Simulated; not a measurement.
## Molecular dynamics, with input and output: SnH$_{5}$OF (part 1 of 5)

- system: SnH$_{5}$OF
- method: RKS PBE-D4/def2-SVP

It belongs to a series of runs on one base structure; here: dynamics from the highest image of the converged band. Figures and captions count atoms from 1; the log counts them from 0 in places.

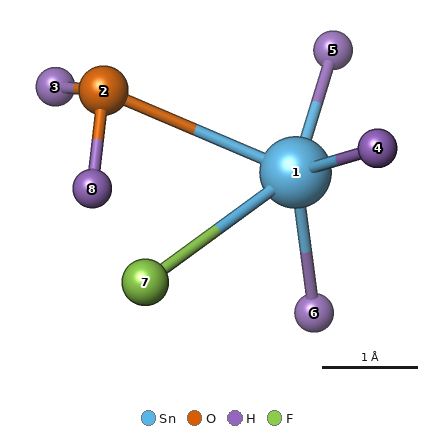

The starting structure (ball-and-stick view, seen at a tilt; atoms are numbered from 1 in the order of the input). Sticks mark near contacts. Bond lengths as drawn: F–Sn 2.29 Å, H–O 0.98 to 1.18 Å, H–Sn 1.72 to 1.75 Å and O–Sn 2.21 Å.

Key numbers

| quantity | value |
| --- | --- |
| outcome | finished |
| mean temperature over the second half | 470 K |
| trajectory | 200 steps, 100 fs |
| ensemble | nve |
| temperature in the input | 300.0 K |
| time step | 0.5 fs |
| potential energy (last step) | −10667.8827 eV |
| mean-field energy (last step) | −10667.7751 eV |
| largest force (length of the vector) (last step) | 1.023 eV/Å |
| hardware | 1 thread of AMD EPYC (Zen 5), 32 GiB of memory available, shared host |
| wall time | 2.8 min |
| peak memory | 0.15 GiB |

Notes

So short a trajectory is not equilibrated.

Input file
```yaml
crystal:
  periodic: [false, false, false]
  atoms:
    - { symbol: Sn, position_ang: [0.059624, -0.149938, -0.11343] }
    - { symbol: O, position_ang: [0.164321, -0.044856, 2.092247] }
    - { symbol: H, position_ang: [-0.708865, -0.104285, 2.525188] }
    - { symbol: H, position_ang: [1.608251, 0.2513, -0.738311] }
    - { symbol: H, position_ang: [-0.941938, 1.28687, -0.116143] }
    - { symbol: H, position_ang: [-0.875999, -1.393164, -0.861144] }
    - { symbol: F, position_ang: [1.020074, -1.870712, 1.050366] }
    - { symbol: H, position_ang: [0.639132, -1.099815, 1.885526] }
basis:
  gaussian: { orbitals: def2-SVP }
hamiltonian:
  xc: pbe
  dispersion: d4
md:
  timestep: 0.5
  n_steps: 200
  ensemble: nve
  temperature: 300.0
  initial_velocities: maxwell_boltzmann
  seed: 4593
```

Command:
```bash
dft run input.yaml --threads 1 --pin off --max-ram 2048MiB --backend cpu --events-out ev --progress --plain --runs-dir out
```

Output
```
Engine: dft, x86_64-unknown-linux-gnu
Functional definition: PBE
  parameter kappa = 0.804
  parameter beta = 0.06672455060314922
  exchange = pbe_x(kappa = kappa, mu = beta*pi^2/3)
  correlation = pbe_c(beta = beta)
872 factors; their error is unknown
mean field evaluation 1: about -10661.5807 eV, gradient 5.8e1 eV
mean field evaluation 2: about -10631.4452 eV, gradient 1.3e2 eV
mean field evaluation 4: about -10667.1137 eV, gradient 1.4e1 eV
mean field evaluation 8: about -10667.4443 eV, gradient 1.3e-1 eV
mean field evaluation 16: about -10667.4229 eV, gradient 4.4e-5 eV
mean field -10667.42293448 eV, -392.0205622032 hartree, gradient 4.4e-5 eV, S^2 0.000000; 0 other end points of the search recorded, 0 dependent functions left out
the calculation of the forces begins
reference -10667.42297341 eV, -392.0205636337 hartree; 22, 22 occupied and 57, 57 virtual orbitals, 872 factors
md step     0: t =     0.00 fs  T =   300.0 K  F+E_penalty+E_count = -10667.53780026 eV  E_kin = 0.232668 eV  conserved = -10667.30513226 eV  (25 SCF iters)
these checks for a lower state are left out or cut short: starts, cluster_reference, orbital_swaps, neighbouring_geometries, increment
872 factors; their error is unknown
mean field -10667.42049806 eV, -392.0204726664 hartree, gradient 1.6e-5 eV, S^2 0.000000; 0 other end points of the search recorded, 0 dependent functions left out
the calculation of the forces begins
reference -10667.42053701 eV, -392.0204740977 hartree; 22, 22 occupied and 57, 57 virtual orbitals, 872 factors
md step     1: t =     0.50 fs  T =   296.8 K  F+E_penalty+E_count = -10667.53534263 eV  E_kin = 0.230220 eV  conserved = -10667.30512229 eV  (27 SCF iters)
[... from here on the SCF iterations and repeated set-up lines of each step are left out, up to the last step ...]
md step     2: t =     1.00 fs  T =   287.6 K  F+E_penalty+E_count = -10667.52816162 eV  E_kin = 0.223075 eV  conserved = -10667.30508652 eV  (27 SCF iters)
md step     3: t =     1.50 fs  T =   273.1 K  F+E_penalty+E_count = -10667.51685978 eV  E_kin = 0.211830 eV  conserved = -10667.30502941 eV  (27 SCF iters)
md step     4: t =     2.00 fs  T =   254.6 K  F+E_penalty+E_count = -10667.50238388 eV  E_kin = 0.197426 eV  conserved = -10667.30495827 eV  (27 SCF iters)
md step     5: t =     2.50 fs  T =   233.4 K  F+E_penalty+E_count = -10667.48591380 eV  E_kin = 0.181034 eV  conserved = -10667.30487976 eV  (27 SCF iters)
md step     6: t =     3.00 fs  T =   211.4 K  F+E_penalty+E_count = -10667.46874693 eV  E_kin = 0.163946 eV  conserved = -10667.30480048 eV  (27 SCF iters)
md step     7: t =     3.50 fs  T =   190.1 K  F+E_penalty+E_count = -10667.45218652 eV  E_kin = 0.147460 eV  conserved = -10667.30472677 eV  (27 SCF iters)
md step     8: t =     4.00 fs  T =   171.2 K  F+E_penalty+E_count = -10667.43743788 eV  E_kin = 0.132774 eV  conserved = -10667.30466421 eV  (27 SCF iters)
md step     9: t =     4.50 fs  T =   155.9 K  F+E_penalty+E_count = -10667.42551136 eV  E_kin = 0.120892 eV  conserved = -10667.30461927 eV  (27 SCF iters)
md step    10: t =     5.00 fs  T =   145.1 K  F+E_penalty+E_count = -10667.41712337 eV  E_kin = 0.112525 eV  conserved = -10667.30459809 eV  (28 SCF iters)
md step    11: t =     5.50 fs  T =   139.3 K  F+E_penalty+E_count = -10667.41260377 eV  E_kin = 0.107998 eV  conserved = -10667.30460550 eV  (28 SCF iters)
md step    12: t =     6.00 fs  T =   138.2 K  F+E_penalty+E_count = -10667.41182623 eV  E_kin = 0.107183 eV  conserved = -10667.30464299 eV  (28 SCF iters)
md step    13: t =     6.50 fs  T =   141.2 K  F+E_penalty+E_count = -10667.41419001 eV  E_kin = 0.109483 eV  conserved = -10667.30470711 eV  (28 SCF iters)
md step    14: t =     7.00 fs  T =   146.8 K  F+E_penalty+E_count = -10667.41867701 eV  E_kin = 0.113888 eV  conserved = -10667.30478879 eV  (28 SCF iters)
md step    15: t =     7.50 fs  T =   153.6 K  F+E_penalty+E_count = -10667.42399154 eV  E_kin = 0.119116 eV  conserved = -10667.30487557 eV  (28 SCF iters)
md step    16: t =     8.00 fs  T =   159.6 K  F+E_penalty+E_count = -10667.42876069 eV  E_kin = 0.123808 eV  conserved = -10667.30495293 eV  (28 SCF iters)
md step    17: t =     8.50 fs  T =   163.4 K  F+E_penalty+E_count = -10667.43175881 eV  E_kin = 0.126750 eV  conserved = -10667.30500853 eV  (28 SCF iters)
md step    18: t =     9.00 fs  T =   163.8 K  F+E_penalty+E_count = -10667.43210396 eV  E_kin = 0.127070 eV  conserved = -10667.30503425 eV  (26 SCF iters)
md step    19: t =     9.50 fs  T =   160.3 K  F+E_penalty+E_count = -10667.42938764 eV  E_kin = 0.124360 eV  conserved = -10667.30502765 eV  (28 SCF iters)
md step    20: t =    10.00 fs  T =   153.1 K  F+E_penalty+E_count = -10667.42371635 eV  E_kin = 0.118725 eV  conserved = -10667.30499165 eV  (28 SCF iters)
md step    21: t =    10.50 fs  T =   142.8 K  F+E_penalty+E_count = -10667.41566730 eV  E_kin = 0.110734 eV  conserved = -10667.30493321 eV  (28 SCF iters)
md step    22: t =    11.00 fs  T =   130.6 K  F+E_penalty+E_count = -10667.40617830 eV  E_kin = 0.101317 eV  conserved = -10667.30486166 eV  (28 SCF iters)
md step    23: t =    11.50 fs  T =   118.1 K  F+E_penalty+E_count = -10667.39639858 eV  E_kin = 0.091611 eV  conserved = -10667.30478713 eV  (28 SCF iters)
md step    24: t =    12.00 fs  T =   106.8 K  F+E_penalty+E_count = -10667.38752644 eV  E_kin = 0.082808 eV  conserved = -10667.30471873 eV  (28 SCF iters)
md step    25: t =    12.50 fs  T =    98.0 K  F+E_penalty+E_count = -10667.38065681 eV  E_kin = 0.075992 eV  conserved = -10667.30466478 eV  (28 SCF iters)
md step    26: t =    13.00 fs  T =    92.9 K  F+E_penalty+E_count = -10667.37665053 eV  E_kin = 0.072019 eV  conserved = -10667.30463136 eV  (28 SCF iters)
md step    27: t =    13.50 fs  T =    92.1 K  F+E_penalty+E_count = -10667.37603901 eV  E_kin = 0.071417 eV  conserved = -10667.30462205 eV  (28 SCF iters)
md step    28: t =    14.00 fs  T =    95.8 K  F+E_penalty+E_count = -10667.37896940 eV  E_kin = 0.074332 eV  conserved = -10667.30463752 eV  (28 SCF iters)
md step    29: t =    14.50 fs  T =   103.8 K  F+E_penalty+E_count = -10667.38519329 eV  E_kin = 0.080517 eV  conserved = -10667.30467605 eV  (28 SCF iters)
md step    30: t =    15.00 fs  T =   115.2 K  F+E_penalty+E_count = -10667.39409506 eV  E_kin = 0.089362 eV  conserved = -10667.30473351 eV  (28 SCF iters)
md step    31: t =    15.50 fs  T =   128.9 K  F+E_penalty+E_count = -10667.40475681 eV  E_kin = 0.099953 eV  conserved = -10667.30480387 eV  (28 SCF iters)
md step    32: t =    16.00 fs  T =   143.3 K  F+E_penalty+E_count = -10667.41605480 eV  E_kin = 0.111176 eV  conserved = -10667.30487878 eV  (28 SCF iters)
md step    33: t =    16.50 fs  T =   157.1 K  F+E_penalty+E_count = -10667.42678816 eV  E_kin = 0.121839 eV  conserved = -10667.30494913 eV  (28 SCF iters)
md step    34: t =    17.00 fs  T =   168.7 K  F+E_penalty+E_count = -10667.43582880 eV  E_kin = 0.130824 eV  conserved = -10667.30500464 eV  (28 SCF iters)
md step    35: t =    17.50 fs  T =   177.0 K  F+E_penalty+E_count = -10667.44228124 eV  E_kin = 0.137244 eV  conserved = -10667.30503680 eV  (28 SCF iters)
md step    36: t =    18.00 fs  T =   181.3 K  F+E_penalty+E_count = -10667.44561939 eV  E_kin = 0.140579 eV  conserved = -10667.30504024 eV  (28 SCF iters)
md step    37: t =    18.50 fs  T =   181.5 K  F+E_penalty+E_count = -10667.44577152 eV  E_kin = 0.140757 eV  conserved = -10667.30501453 eV  (26 SCF iters)
md step    38: t =    19.00 fs  T =   178.1 K  F+E_penalty+E_count = -10667.44312956 eV  E_kin = 0.138165 eV  conserved = -10667.30496407 eV  (28 SCF iters)
md step    39: t =    19.50 fs  T =   172.2 K  F+E_penalty+E_count = -10667.43848120 eV  E_kin = 0.133584 eV  conserved = -10667.30489700 eV  (28 SCF iters)
md step    40: t =    20.00 fs  T =   165.1 K  F+E_penalty+E_count = -10667.43288240 eV  E_kin = 0.128059 eV  conserved = -10667.30482331 eV  (28 SCF iters)
md step    41: t =    20.50 fs  T =   158.3 K  F+E_penalty+E_count = -10667.42749984 eV  E_kin = 0.122747 eV  conserved = -10667.30475243 eV  (28 SCF iters)
md step    42: t =    21.00 fs  T =   153.1 K  F+E_penalty+E_count = -10667.42345716 eV  E_kin = 0.118765 eV  conserved = -10667.30469238 eV  (28 SCF iters)
md step    43: t =    21.50 fs  T =   150.9 K  F+E_penalty+E_count = -10667.42170778 eV  E_kin = 0.117059 eV  conserved = -10667.30464876 eV  (28 SCF iters)
md step    44: t =    22.00 fs  T =   152.6 K  F+E_penalty+E_count = -10667.42294749 eV  E_kin = 0.118323 eV  conserved = -10667.30462400 eV  (28 SCF iters)
md step    45: t =    22.50 fs  T =   158.5 K  F+E_penalty+E_count = -10667.42756935 eV  E_kin = 0.122950 eV  conserved = -10667.30461913 eV  (28 SCF iters)
md step    46: t =    23.00 fs  T =   168.9 K  F+E_penalty+E_count = -10667.43564779 eV  E_kin = 0.131014 eV  conserved = -10667.30463404 eV  (28 SCF iters)
md step    47: t =    23.50 fs  T =   183.4 K  F+E_penalty+E_count = -10667.44694084 eV  E_kin = 0.142273 eV  conserved = -10667.30466809 eV  (28 SCF iters)
md step    48: t =    24.00 fs  T =   201.4 K  F+E_penalty+E_count = -10667.46090159 eV  E_kin = 0.156182 eV  conserved = -10667.30471984 eV  (28 SCF iters)
md step    49: t =    24.50 fs  T =   221.7 K  F+E_penalty+E_count = -10667.47670172 eV  E_kin = 0.171915 eV  conserved = -10667.30478659 eV  (28 SCF iters)
md step    50: t =    25.00 fs  T =   242.9 K  F+E_penalty+E_count = -10667.49327861 eV  E_kin = 0.188416 eV  conserved = -10667.30486273 eV  (28 SCF iters)
md step    51: t =    25.50 fs  T =   263.7 K  F+E_penalty+E_count = -10667.50942279 eV  E_kin = 0.204482 eV  conserved = -10667.30494094 eV  (28 SCF iters)
md step    52: t =    26.00 fs  T =   282.2 K  F+E_penalty+E_count = -10667.52390159 eV  E_kin = 0.218890 eV  conserved = -10667.30501160 eV  (28 SCF iters)
md step    53: t =    26.50 fs  T =   297.3 K  F+E_penalty+E_count = -10667.53560654 eV  E_kin = 0.230540 eV  conserved = -10667.30506647 eV  (27 SCF iters)
md step    54: t =    27.00 fs  T =   307.6 K  F+E_penalty+E_count = -10667.54368517 eV  E_kin = 0.238585 eV  conserved = -10667.30510015 eV  (27 SCF iters)
md step    55: t =    27.50 fs  T =   312.7 K  F+E_penalty+E_count = -10667.54762814 eV  E_kin = 0.242517 eV  conserved = -10667.30511111 eV  (27 SCF iters)
md step    56: t =    28.00 fs  T =   312.3 K  F+E_penalty+E_count = -10667.54729504 eV  E_kin = 0.242194 eV  conserved = -10667.30510121 eV  (26 SCF iters)
md step    57: t =    28.50 fs  T =   306.6 K  F+E_penalty+E_count = -10667.54288693 eV  E_kin = 0.237813 eV  conserved = -10667.30507397 eV  (27 SCF iters)
md step    58: t =    29.00 fs  T =   296.4 K  F+E_penalty+E_count = -10667.53489037 eV  E_kin = 0.229858 eV  conserved = -10667.30503270 eV  (26 SCF iters)
md step    59: t =    29.50 fs  T =   282.4 K  F+E_penalty+E_count = -10667.52402356 eV  E_kin = 0.219044 eV  conserved = -10667.30497930 eV  (26 SCF iters)
md step    60: t =    30.00 fs  T =   266.0 K  F+E_penalty+E_count = -10667.51120472 eV  E_kin = 0.206291 eV  conserved = -10667.30491324 eV  (27 SCF iters)
md step    61: t =    30.50 fs  T =   248.5 K  F+E_penalty+E_count = -10667.49754861 eV  E_kin = 0.192714 eV  conserved = -10667.30483428 eV  (27 SCF iters)
md step    62: t =    31.00 fs  T =   231.6 K  F+E_penalty+E_count = -10667.48436544 eV  E_kin = 0.179621 eV  conserved = -10667.30474470 eV  (28 SCF iters)
md step    63: t =    31.50 fs  T =   217.2 K  F+E_penalty+E_count = -10667.47312016 eV  E_kin = 0.168469 eV  conserved = -10667.30465152 eV  (27 SCF iters)
md step    64: t =    32.00 fs  T =   207.3 K  F+E_penalty+E_count = -10667.46530757 eV  E_kin = 0.160738 eV  conserved = -10667.30457004 eV  (27 SCF iters)
md step    65: t =    32.50 fs  T =   203.3 K  F+E_penalty+E_count = -10667.46221518 eV  E_kin = 0.157695 eV  conserved = -10667.30452010 eV  (27 SCF iters)
md step    66: t =    33.00 fs  T =   206.4 K  F+E_penalty+E_count = -10667.46461757 eV  E_kin = 0.160098 eV  conserved = -10667.30451975 eV  (27 SCF iters)
md step    67: t =    33.50 fs  T =   216.5 K  F+E_penalty+E_count = -10667.47250420 eV  E_kin = 0.167928 eV  conserved = -10667.30457614 eV  (26 SCF iters)
md step    68: t =    34.00 fs  T =   232.5 K  F+E_penalty+E_count = -10667.48497396 eV  E_kin = 0.180294 eV  conserved = -10667.30468041 eV  (27 SCF iters)
md step    69: t =    34.50 fs  T =   252.2 K  F+E_penalty+E_count = -10667.50037694 eV  E_kin = 0.195568 eV  conserved = -10667.30480906 eV  (26 SCF iters)
md step    70: t =    35.00 fs  T =   273.0 K  F+E_penalty+E_count = -10667.51667928 eV  E_kin = 0.211747 eV  conserved = -10667.30493260 eV  (27 SCF iters)
md step    71: t =    35.50 fs  T =   292.6 K  F+E_penalty+E_count = -10667.53192259 eV  E_kin = 0.226897 eV  conserved = -10667.30502553 eV  (27 SCF iters)
md step    72: t =    36.00 fs  T =   308.9 K  F+E_penalty+E_count = -10667.54462035 eV  E_kin = 0.239546 eV  conserved = -10667.30507472 eV  (27 SCF iters)
md step    73: t =    36.50 fs  T =   320.9 K  F+E_penalty+E_count = -10667.55397347 eV  E_kin = 0.248894 eV  conserved = -10667.30507976 eV  (27 SCF iters)
md step    74: t =    37.00 fs  T =   328.6 K  F+E_penalty+E_count = -10667.55988157 eV  E_kin = 0.254831 eV  conserved = -10667.30505068 eV  (27 SCF iters)
md step    75: t =    37.50 fs  T =   332.4 K  F+E_penalty+E_count = -10667.56279267 eV  E_kin = 0.257791 eV  conserved = -10667.30500181 eV  (27 SCF iters)
md step    76: t =    38.00 fs  T =   333.3 K  F+E_penalty+E_count = -10667.56347641 eV  E_kin = 0.258529 eV  conserved = -10667.30494740 eV  (26 SCF iters)
md step    77: t =    38.50 fs  T =   332.5 K  F+E_penalty+E_count = -10667.56279703 eV  E_kin = 0.257899 eV  conserved = -10667.30489793 eV  (27 SCF iters)
md step    78: t =    39.00 fs  T =   331.0 K  F+E_penalty+E_count = -10667.56154197 eV  E_kin = 0.256683 eV  conserved = -10667.30485892 eV  (26 SCF iters)
md step    79: t =    39.50 fs  T =   329.4 K  F+E_penalty+E_count = -10667.56032978 eV  E_kin = 0.255499 eV  conserved = -10667.30483124 eV  (27 SCF iters)
md step    80: t =    40.00 fs  T =   328.5 K  F+E_penalty+E_count = -10667.55959566 eV  E_kin = 0.254784 eV  conserved = -10667.30481155 eV  (27 SCF iters)
md step    81: t =    40.50 fs  T =   328.6 K  F+E_penalty+E_count = -10667.55963877 eV  E_kin = 0.254843 eV  conserved = -10667.30479542 eV  (27 SCF iters)
md step    82: t =    41.00 fs  T =   330.0 K  F+E_penalty+E_count = -10667.56069702 eV  E_kin = 0.255919 eV  conserved = -10667.30477827 eV  (27 SCF iters)
md step    83: t =    41.50 fs  T =   333.0 K  F+E_penalty+E_count = -10667.56301889 eV  E_kin = 0.258261 eV  conserved = -10667.30475830 eV  (26 SCF iters)
md step    84: t =    42.00 fs  T =   338.0 K  F+E_penalty+E_count = -10667.56689469 eV  E_kin = 0.262157 eV  conserved = -10667.30473762 eV  (27 SCF iters)
md step    85: t =    42.50 fs  T =   345.4 K  F+E_penalty+E_count = -10667.57262394 eV  E_kin = 0.267901 eV  conserved = -10667.30472316 eV  (27 SCF iters)
md step    86: t =    43.00 fs  T =   355.5 K  F+E_penalty+E_count = -10667.58040993 eV  E_kin = 0.275685 eV  conserved = -10667.30472479 eV  (27 SCF iters)
md step    87: t =    43.50 fs  T =   368.1 K  F+E_penalty+E_count = -10667.59020589 eV  E_kin = 0.285453 eV  conserved = -10667.30475245 eV  (27 SCF iters)
md step    88: t =    44.00 fs  T =   382.6 K  F+E_penalty+E_count = -10667.60156562 eV  E_kin = 0.296755 eV  conserved = -10667.30481065 eV  (27 SCF iters)
md step    89: t =    44.50 fs  T =   398.0 K  F+E_penalty+E_count = -10667.61357573 eV  E_kin = 0.308681 eV  conserved = -10667.30489496 eV  (27 SCF iters, 3 dispersion substeps)
md step    90: t =    45.00 fs  T =   412.5 K  F+E_penalty+E_count = -10667.62492861 eV  E_kin = 0.319938 eV  conserved = -10667.30499087 eV  (27 SCF iters, 3 dispersion substeps)
md step    91: t =    45.50 fs  T =   424.3 K  F+E_penalty+E_count = -10667.63414543 eV  E_kin = 0.329068 eV  conserved = -10667.30507786 eV  (27 SCF iters, 3 dispersion substeps)
md step    92: t =    46.00 fs  T =   431.6 K  F+E_penalty+E_count = -10667.63988934 eV  E_kin = 0.334752 eV  conserved = -10667.30513711 eV  (27 SCF iters, 3 dispersion substeps)
md step    93: t =    46.50 fs  T =   433.4 K  F+E_penalty+E_count = -10667.64126276 eV  E_kin = 0.336107 eV  conserved = -10667.30515593 eV  (27 SCF iters, 3 dispersion substeps)
md step    94: t =    47.00 fs  T =   429.2 K  F+E_penalty+E_count = -10667.63800103 eV  E_kin = 0.332869 eV  conserved = -10667.30513186 eV  (27 SCF iters, 3 dispersion substeps)
md step    95: t =    47.50 fs  T =   419.6 K  F+E_penalty+E_count = -10667.63051156 eV  E_kin = 0.325440 eV  conserved = -10667.30507153 eV  (27 SCF iters, 3 dispersion substeps)
md step    96: t =    48.00 fs  T =   405.9 K  F+E_penalty+E_count = -10667.61976956 eV  E_kin = 0.314782 eV  conserved = -10667.30498776 eV  (26 SCF iters, 3 dispersion substeps)
md step    97: t =    48.50 fs  T =   389.7 K  F+E_penalty+E_count = -10667.60711424 eV  E_kin = 0.302218 eV  conserved = -10667.30489672 eV  (27 SCF iters, 3 dispersion substeps)
md step    98: t =    49.00 fs  T =   372.9 K  F+E_penalty+E_count = -10667.59399807 eV  E_kin = 0.289184 eV  conserved = -10667.30481400 eV  (27 SCF iters, 3 dispersion substeps)
md step    99: t =    49.50 fs  T =   357.1 K  F+E_penalty+E_count = -10667.58174130 eV  E_kin = 0.276989 eV  conserved = -10667.30475222 eV  (27 SCF iters, 3 dispersion substeps)
md step   100: t =    50.00 fs  T =   343.8 K  F+E_penalty+E_count = -10667.57133210 eV  E_kin = 0.266613 eV  conserved = -10667.30471948 eV  (27 SCF iters, 3 dispersion substeps)
md step   101: t =    50.50 fs  T =   333.4 K  F+E_penalty+E_count = -10667.56330328 eV  E_kin = 0.258586 eV  conserved = -10667.30471719 eV  (26 SCF iters, 3 dispersion substeps)
md step   102: t =    51.00 fs  T =   326.2 K  F+E_penalty+E_count = -10667.55771119 eV  E_kin = 0.252971 eV  conserved = -10667.30473993 eV  (27 SCF iters, 3 dispersion substeps)
md step   103: t =    51.50 fs  T =   321.6 K  F+E_penalty+E_count = -10667.55422288 eV  E_kin = 0.249447 eV  conserved = -10667.30477636 eV  (28 SCF iters, 3 dispersion substeps)
md step   104: t =    52.00 fs  T =   319.1 K  F+E_penalty+E_count = -10667.55229476 eV  E_kin = 0.247483 eV  conserved = -10667.30481195 eV  (27 SCF iters, 3 dispersion substeps)
md step   105: t =    52.50 fs  T =   317.9 K  F+E_penalty+E_count = -10667.55139460 eV  E_kin = 0.246560 eV  conserved = -10667.30483421 eV  (27 SCF iters, 3 dispersion substeps)
md step   106: t =    53.00 fs  T =   317.6 K  F+E_penalty+E_count = -10667.55118805 eV  E_kin = 0.246350 eV  conserved = -10667.30483848 eV  (27 SCF iters, 3 dispersion substeps)
md step   107: t =    53.50 fs  T =   318.2 K  F+E_penalty+E_count = -10667.55160525 eV  E_kin = 0.246775 eV  conserved = -10667.30483012 eV  (27 SCF iters, 3 dispersion substeps)
md step   108: t =    54.00 fs  T =   319.7 K  F+E_penalty+E_count = -10667.55274741 eV  E_kin = 0.247923 eV  conserved = -10667.30482455 eV  (27 SCF iters, 3 dispersion substeps)
md step   109: t =    54.50 fs  T =   322.1 K  F+E_penalty+E_count = -10667.55466188 eV  E_kin = 0.249825 eV  conserved = -10667.30483705 eV  (26 SCF iters, 3 dispersion substeps)
md step   110: t =    55.00 fs  T =   325.2 K  F+E_penalty+E_count = -10667.55711361 eV  E_kin = 0.252239 eV  conserved = -10667.30487426 eV  (26 SCF iters, 3 dispersion substeps)
md step   111: t =    55.50 fs  T =   328.2 K  F+E_penalty+E_count = -10667.55949156 eV  E_kin = 0.254563 eV  conserved = -10667.30492873 eV  (27 SCF iters, 3 dispersion substeps)
```
